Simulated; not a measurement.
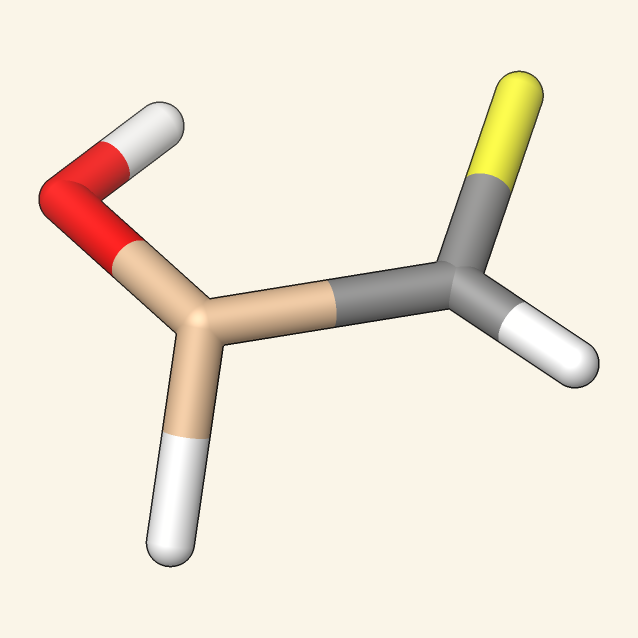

Simulated data, not a measurement (program: the program).

Colours: oxygen red, silicon light orange, carbon grey, sulfur yellow, hydrogen white.

The species has charge −1 and is a spin singlet.

What does the picture show?

It has 7 atoms: 1 carbon, 3 hydrogen, 1 oxygen, 1 sulfur and 1 silicon (CH₃OSSi⁻). This geometry has C1 symmetry. Coordination: 1 O bent; 1 Si trigonal pyramidal; 1 C trigonal planar.

Cost: a run of the calculation behind this (7 atoms in its input) needed 33 s of wall time on 2 threads of Intel Xeon Platinum 8259CL. The host was shared, and the program was a development build.
